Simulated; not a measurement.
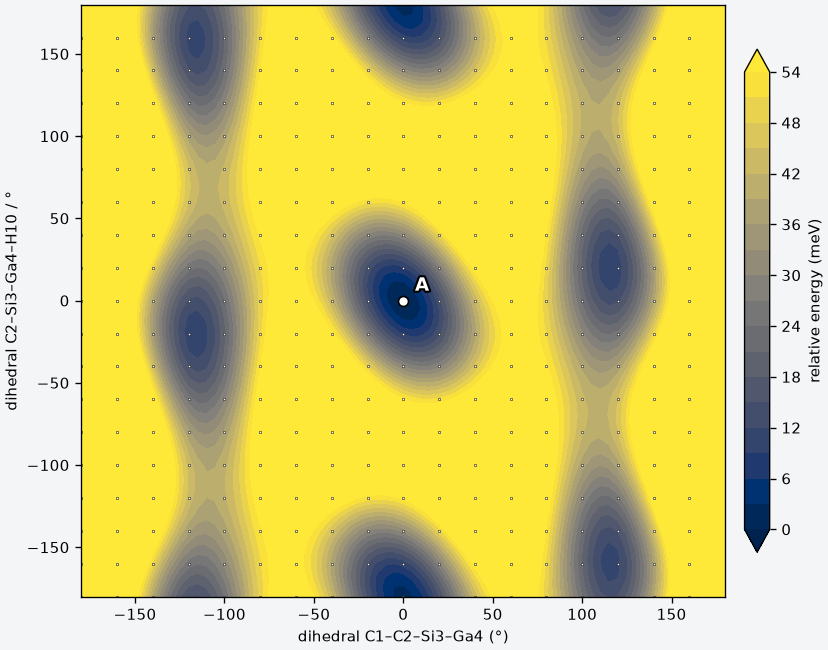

C2H7GaSi, SMILES C=C[SiH2][GaH2]. 
- Coordinates scanned: (1) dihedral C1–C2–Si3–Ga4; (2) dihedral C2–Si3–Ga4–H10.
- Nothing is relaxed (all other coordinates rigid).
- Grid: 18 × 18 points.
- Points are written as (first, second).
- Energies: meV, counted from the lowest grid point.
- All numbers below come from RKS SPW92 (LDA)/def2-SVP.

The picture shows filled contours, dots at the grid points, one colour for all values above the top of the scale, the well A. Between grid points the surface is interpolated.

> Estimate the position of the minimum and the force constants in these coordinates. Take the well at A.

The interpolated minimum is at dihedral C1–C2–Si3–Ga4 ≈ 0°, dihedral C2–Si3–Ga4–H10 ≈ 0°. The curvatures there are about 0.24 eV/rad² and 0.15 eV/rad², with a cross term of about 0.066 eV/rad². Round the minimum the valley is somewhat tilted: raising dihedral C1–C2–Si3–Ga4 shifts the best value of dihedral C2–Si3–Ga4–H10 downwards (coupling k₁₂/√(k₁₁k₂₂) about 0.4).

The run behind this (11 atoms in its input) took 16 min of wall time on one thread of Arm Neoverse V1. The command was `dft run input.yaml --threads 1 --pin off --max-ram 2560MiB --backend cpu --events-out ev --progress --plain --runs-dir out`. The host was shared, so the time is rough. The program was a development build.
